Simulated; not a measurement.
# KNa2Rh: what a guessed cell relaxes into, part 2 of 4

The task: take a trial cell of KNa2Rh to zero force and stress.

DFT PBE, scalar-relativistic, plane waves, PAW. The steps go on from the part before.

**3. Rough relaxation on the coarse mesh**

File input.yaml:

```yaml
crystal:
  lattice:
    - [4.43693682, 0.0, 0.0]
    - [0.0, 4.43693682, 0.0]
    - [0.0, 0.0, 8.87387364]
  atoms:
    - { symbol: K, position: [0.5, 0.5, 0.5] }
    - { symbol: Na, position: [0.0, 0.0, 0.75] }
    - { symbol: Na, position: [0.0, 0.0, 0.25] }
    - { symbol: Rh, position: [0.5, 0.5, 0.0] }
basis:
  ecutwfc: 420
kpoints:
  mp_grid: { grid: [4, 4, 2] }
hamiltonian:
  xc: pbe
scf:
  occupations: { method: gaussian, width: 0.1 }
  lower_state_search: "off"
output:
  forces: true
  stress: true
  eigenvalues: true
relax:
  adjacent_minimum: "off"
  f_tol: 0.04
  max_steps: 70
  cell: { stress_tol: 0.4 }
```

Launch:

```
$ dft run input.yaml --threads 1 --pin off --max-ram 2048MiB --backend cpu --events-out ev --progress --plain --runs-dir out
```

What it wrote:

```text
Warning: RAYON_NUM_THREADS=1 ignored (pool sized by the plan → 1); use --threads N
Engine: dft, x86_64-unknown-linux-gnu
Pseudopotentials: kind: paw
Pseudopotential: K, paw, valence charge 9, recommended cutoff 420 eV (normal), K.paw
Pseudopotential: Na, paw, valence charge 9, recommended cutoff 420 eV (normal), Na.paw
Pseudopotential: Rh, paw, valence charge 17, recommended cutoff 420 eV (normal), Rh.paw
Functional definition: PBE
  parameter kappa = 0.804
  parameter beta = 0.06672455060314922
  exchange = pbe_x(kappa = kappa, mu = beta*pi^2/3)
  correlation = pbe_c(beta = beta)
Crystal: 4 atoms, lattice volume = 174.695 Å³
Basis set: ecut = 420 eV, 3429 PW (Γ), exchange–correlation on 60×60×120 points (8 copies of the dense FFT grid, shifted against one another)
Bands: 27, of which v1, the nominal top of the filled ones, is band 22 counted from 1 (21 counted from 0)
Symmetry: 16 space group operations
Space group: P4/mmm (ITA 123), of the structure as read, at distance tolerance 5.6e-5 Å
k-points: 12 of 32
Non-local potential: K, projectors of the file, l = 0: 3, l = 1: 2, l = 2: 2
Non-local potential: Na, projectors of the file, l = 0: 3, l = 1: 2, l = 2: 1
Non-local potential: Rh, projectors of the file, l = 0: 3, l = 1: 2, l = 2: 2, l = 3: 1
PAW form: soft (Blöchl's): semilocal exchange-correlation on the pseudo side does not see the compensation charge
PAW one-centre angular grid: K, 110 points (default); XC on 64 Gauss nodes
PAW one-centre angular grid: Na, 110 points (default); XC on 64 Gauss nodes
PAW one-centre angular grid: Rh, 590 points (default); XC on 64 Gauss nodes
Initial density: superposition of atomic densities (neutral atoms: chi_scale 0, normalization atom), corrected by the library's trained network
Initial wavefunctions: pseudopotential atomic-orbital guess
Functional: x = pbe(κ = 0.804, μ = 0.2195149727645171), c = pbe(β = 0.06672455060314922)
SCF iter   1: F=—  HF=-10910.016331 eV  |F-HF|=—  |Δ(HF+E_count)|=         —  Δρ=2.24e-2  dr2=3.07e0  ethr=1.77e-3  ⟨swp⟩=5.9  Hψ=1315  notcnv=0
preconditioner: auto → Resta (q_TF=auto, 2.168 Å⁻¹)  ε∞=16.0  [insulator: Δε(μ)=0.161 eV  Ē_g=2.516 eV  σ=0.100 eV  W_gap=0.68  n_scr=38 (ndim 8)  ℏωp=9.7 eV  f_vac=0.002  D(μ)=1.43/eV (n_scr^D=2)  ε∞_Penn≈16.0]
SCF iter   2: F=—  HF=-10909.867915 eV  |F-HF|=—  |Δ(HF+E_count)|=   1.48e-1  Δρ=9.04e-3  dr2=6.24e-1  ethr=1.77e-3  ⟨swp⟩=1.2  Hψ=423  notcnv=0
preconditioner: auto → Kerker (q_TF=auto, 2.168 Å⁻¹)  [metal: Δε(μ)=0.063 eV  Ē_g=2.349 eV  σ=0.100 eV  W_gap=0.34  n_scr=38 (ndim 8)  ℏωp=9.7 eV  f_vac=0.001  D(μ)=3.41/eV (n_scr^D=16)]
SCF iter   3: F=—  HF=-10909.838265 eV  |F-HF|=—  |Δ(HF+E_count)|=   2.96e-2  Δρ=6.02e-3  dr2=1.01e-1  ethr=1.42e-3  ⟨swp⟩=1.0  Hψ=319  notcnv=0
SCF iter   4: F=—  HF=-10909.834889 eV  |F-HF|=—  |Δ(HF+E_count)|=   3.38e-3  Δρ=1.53e-3  dr2=7.95e-3  ethr=2.29e-4  ⟨swp⟩=1.0  Hψ=359  notcnv=0
SCF iter   5: F=—  HF=-10909.834097 eV  |F-HF|=—  |Δ(HF+E_count)|=   7.92e-4  Δρ=6.99e-4  dr2=6.11e-3  ethr=1.81e-5  ⟨swp⟩=1.2  Hψ=321  notcnv=0
SCF iter   6: F=—  HF=-10909.833649 eV  |F-HF|=—  |Δ(HF+E_count)|=   4.48e-4  Δρ=1.03e-3  dr2=5.61e-3  ethr=1.39e-5  ⟨swp⟩=1.3  Hψ=331  notcnv=0
SCF iter   7: F=—  HF=-10909.833465 eV  |F-HF|=—  |Δ(HF+E_count)|=   1.84e-4  Δρ=2.35e-4  dr2=2.74e-4  ethr=1.27e-5  ⟨swp⟩=1.0  Hψ=327  notcnv=0
SCF iter   8: F=—  HF=-10909.833438 eV  |F-HF|=—  |Δ(HF+E_count)|=   2.71e-5  Δρ=6.87e-5  dr2=3.01e-5  ethr=6.22e-7  ⟨swp⟩=1.2  Hψ=321  notcnv=0
SCF iter   9: F=—  HF=-10909.833457 eV  |F-HF|=—  |Δ(HF+E_count)|=   1.90e-5  Δρ=2.77e-5  dr2=3.13e-6  ethr=6.84e-8  ⟨swp⟩=2.0  Hψ=359  notcnv=0  defer=3
SCF iter  10: F=—  HF=-10909.833456 eV  |F-HF|=—  |Δ(HF+E_count)|=   9.11e-7  Δρ=1.05e-5  dr2=4.71e-7  ethr=7.10e-9  ⟨swp⟩=2.6  Hψ=508  notcnv=0  defer=3
SCF iter  11: F=-10909.833456 eV  HF=-10909.833456 eV  |F-HF|=1.00e-8  |Δ(HF+E_count)|=   7.37e-8  Δρ=2.34e-6  dr2=2.12e-8  ethr=2.27e-10  ⟨swp⟩=6.2  Hψ=1257  notcnv=0
SCF 1 converged in 11 iterations: F = -10909.833456 eV  dr2 = 2.12e-8
relax step   1: F+E_penalty+E_count = -10909.83345579 eV  Δ(F+E_penalty+E_count) = +0.000e0 eV  max|allowed force component| = 8.800e-1 eV/Å  Δτ_max = 0.0000 Å  P = -2.622 GPa  Ω = 174.695 Å³  (11 SCF iters, dr2 threshold 1.00e-7 eV, accepted)
Crystal: 4 atoms, lattice volume = 164.146 Å³
Basis set: ecut = 420 eV, 3229 PW (Γ), exchange–correlation on 60×60×120 points (8 copies of the dense FFT grid, shifted against one another)
Initial density: handed on by an earlier stage of this run
Initial wavefunctions: those handed on with the density
iter 1 solved again at ethr=6.33e-4 eV; its pass at ethr=3.10e-3 eV (dr2=2.78e-1 eV) is discarded
SCF iter   1: F=—  HF=-10910.439126 eV  |F-HF|=—  |Δ(HF+E_count)|=         —  Δρ=1.12e-2  dr2=2.84e-1  ethr=6.33e-4  ⟨swp⟩=1.0  Hψ=1669  notcnv=0
preconditioner: auto → Resta (q_TF=auto, 2.191 Å⁻¹)  ε∞=18.8  [insulator: Δε(μ)=0.118 eV  Ē_g=2.378 eV  σ=0.100 eV  W_gap=0.57  n_scr=36 (ndim 8)  ℏωp=10.0 eV  f_vac=0.000  D(μ)=4.37/eV (n_scr^D=38)  ε∞_Penn≈18.8]
SCF iter   2: F=—  HF=-10910.391237 eV  |F-HF|=—  |Δ(HF+E_count)|=   4.79e-2  Δρ=5.35e-3  dr2=9.55e-2  ethr=6.33e-4  ⟨swp⟩=1.2  Hψ=326  notcnv=0
preconditioner: auto → Kerker (q_TF=auto, 2.191 Å⁻¹)  [metal: Δε(μ)=0.059 eV  Ē_g=2.372 eV  σ=0.100 eV  W_gap=0.32  n_scr=36 (ndim 8)  ℏωp=10.0 eV  f_vac=0.000  D(μ)=4.98/eV (n_scr^D=38)]
SCF iter   3: F=—  HF=-10910.368075 eV  |F-HF|=—  |Δ(HF+E_count)|=   2.32e-2  Δρ=9.68e-4  dr2=4.33e-3  ethr=2.17e-4  ⟨swp⟩=2.2  Hψ=413  notcnv=0
SCF iter   4: F=—  HF=-10910.367388 eV  |F-HF|=—  |Δ(HF+E_count)|=   6.87e-4  Δρ=5.56e-4  dr2=4.76e-4  ethr=9.84e-6  ⟨swp⟩=2.2  Hψ=488  notcnv=0
SCF iter   5: F=—  HF=-10910.367299 eV  |F-HF|=—  |Δ(HF+E_count)|=   8.83e-5  Δρ=1.96e-4  dr2=1.21e-4  ethr=1.08e-6  ⟨swp⟩=1.3  Hψ=349  notcnv=0
SCF iter   6: F=—  HF=-10910.367297 eV  |F-HF|=—  |Δ(HF+E_count)|=   2.64e-6  Δρ=1.36e-4  dr2=1.91e-5  ethr=2.74e-7  ⟨swp⟩=2.0  Hψ=361  notcnv=0
SCF iter   7: F=—  HF=-10910.367292 eV  |F-HF|=—  |Δ(HF+E_count)|=   4.41e-6  Δρ=3.48e-5  dr2=3.70e-6  ethr=4.34e-8  ⟨swp⟩=2.6  Hψ=512  notcnv=0
SCF iter   8: F=-10910.367291 eV  HF=-10910.367291 eV  |F-HF|=1.11e-7  |Δ(HF+E_count)|=   1.04e-6  Δρ=1.00e-5  dr2=3.71e-7  ethr=9.09e-10  ⟨swp⟩=4.2  Hψ=1410  notcnv=0
SCF 2 converged in 8 iterations: F = -10910.367291 eV  dr2 = 3.71e-7
relax step   2: F+E_penalty+E_count = -10910.36729109 eV  Δ(F+E_penalty+E_count) = -5.338e-1 eV  max|allowed force component| = 8.636e-1 eV/Å  Δτ_max = 0.1950 Å  P = -2.892 GPa  Ω = 164.146 Å³  energy of the carried Pulay correction = +4.609e-4 eV  (8 SCF iters, dr2 threshold 4.00e-7 eV, accepted)
Crystal: 4 atoms, lattice volume = 152.457 Å³
Basis set: ecut = 420 eV, 2955 PW (Γ), exchange–correlation on 60×60×120 points (8 copies of the dense FFT grid, shifted against one another)
iter 1 solved again at ethr=7.45e-4 eV; its pass at ethr=3.10e-3 eV (dr2=3.28e-1 eV) is discarded
SCF iter   1: F=—  HF=-10910.966209 eV  |F-HF|=—  |Δ(HF+E_count)|=         —  Δρ=1.30e-2  dr2=3.37e-1  ethr=7.45e-4  ⟨swp⟩=1.0  Hψ=1651  notcnv=0
preconditioner: auto → Resta (q_TF=auto, 2.218 Å⁻¹)  ε∞=18.0  [insulator: Δε(μ)=0.180 eV  Ē_g=2.523 eV  σ=0.100 eV  W_gap=0.78  n_scr=36 (ndim 8)  ℏωp=10.4 eV  f_vac=0.000  D(μ)=2.74/eV (n_scr^D=16)  ε∞_Penn≈18.0]
SCF iter   2: F=—  HF=-10910.916531 eV  |F-HF|=—  |Δ(HF+E_count)|=   4.97e-2  Δρ=6.00e-3  dr2=1.00e-1  ethr=7.45e-4  ⟨swp⟩=1.5  Hψ=330  notcnv=0
SCF iter   3: F=—  HF=-10910.891876 eV  |F-HF|=—  |Δ(HF+E_count)|=   2.47e-2  Δρ=1.19e-3  dr2=7.57e-3  ethr=2.28e-4  ⟨swp⟩=2.1  Hψ=384  notcnv=0
SCF iter   4: F=—  HF=-10910.890325 eV  |F-HF|=—  |Δ(HF+E_count)|=   1.55e-3  Δρ=6.55e-4  dr2=6.92e-4  ethr=1.72e-5  ⟨swp⟩=2.2  Hψ=480  notcnv=0
SCF iter   5: F=—  HF=-10910.890168 eV  |F-HF|=—  |Δ(HF+E_count)|=   1.58e-4  Δρ=1.49e-4  dr2=6.97e-5  ethr=1.57e-6  ⟨swp⟩=2.6  Hψ=575  notcnv=0
SCF iter   6: F=—  HF=-10910.890158 eV  |F-HF|=—  |Δ(HF+E_count)|=   1.00e-5  Δρ=4.64e-5  dr2=6.71e-6  ethr=1.58e-7  ⟨swp⟩=2.0  Hψ=366  notcnv=0
SCF iter   7: F=—  HF=-10910.890155 eV  |F-HF|=—  |Δ(HF+E_count)|=   2.13e-6  Δρ=2.22e-5  dr2=6.60e-7  ethr=1.52e-8  ⟨swp⟩=2.3  Hψ=438  notcnv=0
SCF iter   8: F=-10910.890155 eV  HF=-10910.890155 eV  |F-HF|=3.78e-8  |Δ(HF+E_count)|=   5.44e-8  Δρ=1.04e-5  dr2=1.13e-7  ethr=9.09e-10  ⟨swp⟩=5.6  Hψ=1282  notcnv=0
SCF 3 converged in 8 iterations: F = -10910.890155 eV  dr2 = 1.13e-7
relax step   3: F+E_penalty+E_count = -10910.89015530 eV  Δ(F+E_penalty+E_count) = -5.229e-1 eV  max|allowed force component| = 7.482e-1 eV/Å  Δτ_max = 0.1950 Å  P = -2.946 GPa  Ω = 152.457 Å³  energy of the carried Pulay correction = +1.006e-3 eV  (8 SCF iters, dr2 threshold 4.00e-7 eV, accepted)
[... from here on, the SCF cycles and remarks between the steps are left out ...]
relax step   4: F+E_penalty+E_count = -10911.33744586 eV  Δ(F+E_penalty+E_count) = -4.473e-1 eV  max|allowed force component| = 3.989e-1 eV/Å  Δτ_max = 0.1951 Å  P = -2.518 GPa  Ω = 139.326 Å³  energy of the carried Pulay correction = +1.668e-3 eV  (8 SCF iters, dr2 threshold 4.00e-7 eV, accepted)
relax step   5: F+E_penalty+E_count = -10911.60795722 eV  Δ(F+E_penalty+E_count) = -2.705e-1 eV  max|allowed force component| = 1.525e-1 eV/Å  Δτ_max = 0.1571 Å  P = -0.981 GPa  Ω = 122.502 Å³  energy of the carried Pulay correction = +2.601e-3 eV  (8 SCF iters, dr2 threshold 4.00e-7 eV, accepted)
relax step   6: F+E_penalty+E_count = -10911.66634470 eV  Δ(F+E_penalty+E_count) = -5.839e-2 eV  max|allowed force component| = 2.186e-1 eV/Å  Δτ_max = 0.0015 Å  P = +0.465 GPa  Ω = 112.529 Å³  energy of the carried Pulay correction = +3.206e-3 eV  (8 SCF iters, dr2 threshold 4.00e-7 eV, accepted)
relax step   7: F+E_penalty+E_count = -10911.68833098 eV  Δ(F+E_penalty+E_count) = -2.199e-2 eV  max|allowed force component| = 6.033e-3 eV/Å  Δτ_max = 0.0403 Å  P = +0.328 GPa  Ω = 112.517 Å³  energy of the carried Pulay correction = +3.207e-3 eV  (7 SCF iters, dr2 threshold 4.00e-7 eV, accepted)
relax step   8: F+E_penalty+E_count = -10911.70053644 eV  Δ(F+E_penalty+E_count) = -1.221e-2 eV  max|allowed force component| = 4.943e-2 eV/Å  Δτ_max = 0.0028 Å  P = +0.217 GPa  Ω = 113.758 Å³  energy of the carried Pulay correction = +3.129e-3 eV  (7 SCF iters, dr2 threshold 4.00e-7 eV, accepted)
relax step   9: F+E_penalty+E_count = -10911.72014090 eV  Δ(F+E_penalty+E_count) = -1.960e-2 eV  max|allowed force component| = 8.673e-3 eV/Å  Δτ_max = 0.0377 Å  P = +0.137 GPa  Ω = 116.642 Å³  energy of the carried Pulay correction = +2.952e-3 eV  (8 SCF iters, dr2 threshold 4.00e-7 eV, accepted)
relax step  10: F+E_penalty+E_count = -10911.73644651 eV  Δ(F+E_penalty+E_count) = -1.631e-2 eV  max|allowed force component| = 1.270e-2 eV/Å  Δτ_max = 0.0303 Å  P = +0.110 GPa  Ω = 119.017 Å³  energy of the carried Pulay correction = +2.808e-3 eV  (8 SCF iters, dr2 threshold 4.00e-7 eV, accepted)
relax step  11: F+E_penalty+E_count = -10911.74665086 eV  Δ(F+E_penalty+E_count) = -1.020e-2 eV  max|allowed force component| = 1.753e-2 eV/Å  Δτ_max = 0.0219 Å  P = +0.050 GPa  Ω = 121.168 Å³  energy of the carried Pulay correction = +2.680e-3 eV  (10 SCF iters, accepted)
relax step  12: F+E_penalty+E_count = -10911.75343531 eV  Δ(F+E_penalty+E_count) = -6.784e-3 eV  max|allowed force component| = 3.486e-2 eV/Å  Δτ_max = 0.0162 Å  P = +0.025 GPa  Ω = 122.706 Å³  energy of the carried Pulay correction = +2.589e-3 eV  (10 SCF iters, accepted)
relax step  13: F+E_penalty+E_count = -10911.75339769 eV  Δ(F+E_penalty+E_count) = +3.762e-5 eV  max|allowed force component| = 3.018e-3 eV/Å  Δτ_max = 0.0090 Å  P = -0.022 GPa  Ω = 122.783 Å³  energy of the carried Pulay correction = +2.585e-3 eV  (11 SCF iters, accepted)
Basis set: ecut = 420 eV, 2391 PW (Γ), exchange–correlation on 48×48×144 points (8 copies of the dense FFT grid, shifted against one another)
Initial wavefunctions: pseudopotential atomic-orbital guess (no wavefunctions were taken with the density)
iter 1 solved again at ethr=1.44e-6 eV; its pass at ethr=3.10e-3 eV (dr2=6.35e-4 eV) is discarded
SCF iter   1: F=—  HF=-10911.750615 eV  |F-HF|=—  |Δ(HF+E_count)|=         —  Δρ=7.03e-4  dr2=1.06e-4  ethr=1.44e-6  ⟨swp⟩=3.0  Hψ=2077  notcnv=0
preconditioner: auto → Resta (q_TF=auto, 2.299 Å⁻¹)  ε∞=16.5  [insulator: Δε(μ)=0.113 eV  Ē_g=2.951 eV  σ=0.100 eV  W_gap=0.57  n_scr=26 (ndim 8)  ℏωp=11.6 eV  f_vac=0.000  D(μ)=4.77/eV (n_scr^D=48)  ε∞_Penn≈16.5]
SCF iter   2: F=—  HF=-10911.754653 eV  |F-HF|=—  |Δ(HF+E_count)|=   4.04e-3  Δρ=3.43e-4  dr2=1.24e-5  ethr=2.42e-7  ⟨swp⟩=2.2  Hψ=426  notcnv=0
SCF iter   3: F=—  HF=-10911.755777 eV  |F-HF|=—  |Δ(HF+E_count)|=   1.12e-3  Δρ=1.39e-4  dr2=5.86e-6  ethr=2.82e-8  ⟨swp⟩=2.0  Hψ=378  notcnv=0
SCF iter   4: F=—  HF=-10911.755976 eV  |F-HF|=—  |Δ(HF+E_count)|=   1.99e-4  Δρ=1.26e-5  dr2=2.90e-7  ethr=1.33e-8  ⟨swp⟩=2.2  Hψ=414  notcnv=0
SCF iter   5: F=—  HF=-10911.755976 eV  |F-HF|=—  |Δ(HF+E_count)|=   1.64e-7  Δρ=4.64e-6  dr2=8.46e-8  ethr=6.58e-10  ⟨swp⟩=2.0  Hψ=453  notcnv=0
SCF iter   6: F=—  HF=-10911.755976 eV  |F-HF|=—  |Δ(HF+E_count)|=   1.39e-8  Δρ=1.57e-6  dr2=1.39e-8  ethr=1.92e-10  ⟨swp⟩=1.1  Hψ=325  notcnv=0
SCF iter   7: F=-10911.755976 eV  HF=-10911.755976 eV  |F-HF|=3.64e-11  |Δ(HF+E_count)|=   2.87e-9  Δρ=4.59e-7  dr2=2.59e-10  ethr=5.82e-12  ⟨swp⟩=4.0  Hψ=1000  notcnv=0
SCF 14 converged in 7 iterations: F = -10911.755976 eV  dr2 = 2.59e-10
relax step  14: F+E_penalty+E_count = -10911.75597569 eV  Δ(F+E_penalty+E_count) = -2.578e-3 eV  max|allowed force component| = 3.018e-3 eV/Å  Δτ_max = 0.0000 Å  P = +0.059 GPa  Ω = 122.783 Å³  stress off target by 9.17e-2 GPa  SCF on the basis re-selected at this cell (its energy is not comparable with the rows above)  (7 SCF iters)
basis re-selected at this cell: Δ(F+E_penalty+E_count) = -2.578e-3 eV, ΔP = +0.081 GPa vs the last step (what re-selecting the basis moved, of the pressure what is left beyond the Pulay correction that the steps carried, after the strain that the cell walked since its last selection, with what the two solves' SCF thresholds leave and, on support functions, any second-order correction that the steps lacked; it is no measure of the basis error at this ecutwfc). The dense FFT grid was sized anew with the basis: this SCF ran on 24×24×72 points, the steps before it on 30×30×60, so part of this shift can come from that change (see relax.cell in the input reference). This SCF's stress stands 9.17e-2 GPa from its target on what of the cell is left free (relax.cell.stress_tol is 4.00e-1 GPa) and its largest allowed force component is 3.02e-3 eV/Å (relax.f_tol is 4.00e-2 eV/Å): within both
SCF converged after 7 iterations
Free energy (F): -10911.755976 eV
Harris-Foulkes:  -10911.755976 eV  (|F-HF|=3.64e-11)
Internal energy: -10911.732084 eV  (E = F + TS)
E sigma→0 (E₀):  -10911.744030 eV
Entropy (-TS):   -0.023892 eV (-5.973 meV/atom)
Fermi energy:    4.774077 eV
--- Per-component energies (eV) ---
  E_band       = -871.012167
  E_kinetic    = 1069.997163
  E_local      = -8186.404279  (includes V_loc(G=0)·N_el)
  E_nonlocal   = 604.811206
  E_hartree    = 3282.052924
  E_xc         = -431.867792
  E_vxc        = -539.229349  (∫ρ·V_xc dr)
  E_paw        = -4898.001163  (= ΣΔE_a)
  E_vpaw       = -384.292400  (= ΣTr[D̂ρ^β])
  E_aug_tail   = 0.000811  (compensation charges beyond the density's cutoff)
  E_ewald      = -2352.320954
  E_smearing   = -0.023892  (= −TS)
  E_closure    = -0.000000  (closes the sum)
  Σ components = -10911.755976   (vs F -10911.755976, Δ=0.00e0)
--- Forces (eV/Å), atoms counted from 1 ---
  atom   1  K      0.00000000     0.00000000     0.00000000
  atom   2  Na     0.00000000     0.00000000    -0.00301754
  atom   3  Na     0.00000000     0.00000000     0.00301754
  atom   4  Rh     0.00000000     0.00000000     0.00000000
  max |Σ_I F_I| component: 5.36e-29 eV/Å
--- Stress (GPa, compression-positive) ---
        0.042842       0.000000       0.000000
        0.000000       0.042842       0.000000
        0.000000       0.000000       0.091728
  P = ⅓ Tr σ = 0.0591 GPa (0.591 kbar)
--- Band table (eV; the first three rows and the last of 12) ---
  k-point 0: bands = ["-71.7907", "-46.9059", "-46.9040", "-39.7756", "-39.7756", "-39.6350", "-27.6807", "-18.8714", "-18.8323", "-18.8067", "-18.8067", "-18.8040", "-18.8040", "-11.1187", "-10.9338", "-10.9338", "1.2721", "2.7136", "3.3927", "3.4410", "3.9992", "4.6562", "4.6562", "4.8811", "6.9951", "7.4958", "7.7532"]
  k-point 1: bands = ["-71.7907", "-46.9059", "-46.9040", "-39.7756", "-39.7756", "-39.6350", "-27.6807", "-18.8714", "-18.8322", "-18.8067", "-18.8067", "-18.8040", "-18.8040", "-11.1187", "-10.9338", "-10.9338", "1.3838", "2.2833", "3.3927", "3.5311", "4.6562", "4.6562", "4.8811", "4.9267", "5.5056", "7.7526", "8.4730"]
  k-point 2: bands = ["-71.7902", "-46.9050", "-46.9030", "-39.7871", "-39.7747", "-39.6342", "-27.6521", "-18.8678", "-18.8306", "-18.8297", "-18.8249", "-18.8053", "-18.8018", "-11.2260", "-11.0805", "-10.9077", "2.1104", "3.4042", "3.6527", "3.8515", "4.3598", "4.6016", "4.6818", "4.6923", "7.6020", "7.6150", "7.8604"]
  k-point 11: bands = ["-71.7887", "-46.9021", "-46.9002", "-39.7969", "-39.7969", "-39.6314", "-27.5682", "-18.8608", "-18.8452", "-18.8452", "-18.8423", "-18.8423", "-18.8243", "-11.4064", "-11.4064", "-10.9743", "3.2320", "3.9021", "3.9021", "4.4719", "5.3649", "5.4685", "7.2581", "7.2581", "8.3107", "8.3107", "8.4185"]
--- Relaxed structure (13 steps of the walk, 13 accepted, 1 SCFs on fresh bases) ---
  F+E_penalty+E_count = -10911.75597569 eV   max|allowed force component| = 3.018e-3 eV/Å   (the final SCF, on the basis selected at the relaxed cell)
  cell:  # Å, volume = 122.7826 Å³
    - [3.4632291381230424, -7.6430580493433856e-34, 0.0]
    - [-7.6430580493433856e-34, 3.4632291381230424, 0.0]
    - [0.0, 0.0, 10.23703909374806]
  atoms:
    - { symbol: K, position: [0.5, 0.5, 0.49999999999999994] }
    - { symbol: Na, position: [-1.5226273005721664e-34, -2.591052164461962e-35, 0.8405127134816451] }
    - { symbol: Na, position: [-3.918476271294294e-34, -1.815326117678258e-35, 0.15948728651835484] }
    - { symbol: Rh, position: [0.5, 0.5, 4.887165251478629e-20] }
```

It took 55 s on 1 thread of Intel Xeon Platinum 8259CL at 2.50GHz (Skylake/Cascade Lake), shared host; peak memory 0.46 GiB.

Relaxation path:

| step | E - E(step 1) (eV/cell) | largest force component (eV/Å) | pressure (GPa) | volume (Å³) |
| --- | --- | --- | --- | --- |
| 1 | 0.0000 | 0.8800 | -2.62 | 174.69 |
| 2 | -0.5338 | 0.8636 | -2.89 | 164.15 |
| 3 | -1.0567 | 0.7482 | -2.95 | 152.46 |
| 4 | -1.5040 | 0.3989 | -2.52 | 139.33 |
| 5 | -1.7745 | 0.1525 | -0.98 | 122.50 |
| 6 | -1.8329 | 0.2186 | 0.47 | 112.53 |
| 7 | -1.8549 | 0.0060 | 0.33 | 112.52 |
| 8 | -1.8671 | 0.0494 | 0.22 | 113.76 |
| 9 | -1.8867 | 0.0087 | 0.14 | 116.64 |
| 10 | -1.9030 | 0.0127 | 0.11 | 119.02 |
| 11 | -1.9132 | 0.0175 | 0.05 | 121.17 |
| 12 | -1.9200 | 0.0349 | 0.03 | 122.71 |
| 13 | -1.9199 | 0.0030 | -0.02 | 122.78 |
| 14 | -1.9225 | 0.0030 | 0.06 | 122.78 |

Step 1 is the start. Step 14 repeats the geometry before it on a plane-wave basis chosen anew for that cell, so its energy need not be comparable with the rows above.

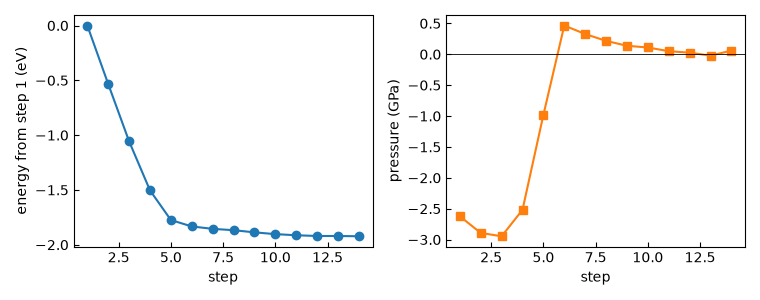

Energy and pressure along the relaxation.

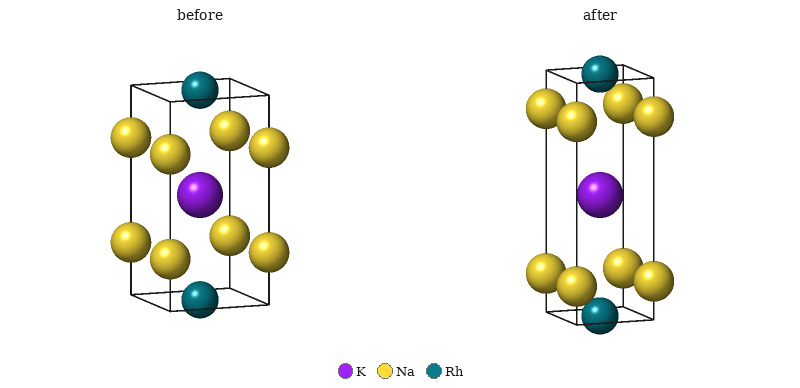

Before and after, at one scale.

|  | before | after | change |
| --- | --- | --- | --- |
| a (Å) | 4.437 | 3.463 | -21.9 % |
| b (Å) | 4.437 | 3.463 | -21.9 % |
| c (Å) | 8.874 | 10.237 | +15.4 % |
| volume (Å³/atom) | 43.67 | 30.70 | -29.7 % |
| shortest distance (Å) | 3.843 | 2.943 | -23.4 % |
| space group (0.01 Å) | P4/mmm | P4/mmm | same |

The run keeps the 16 symmetry operations of the start, so it could not have lowered the symmetry.

[end of part 2 of 4]
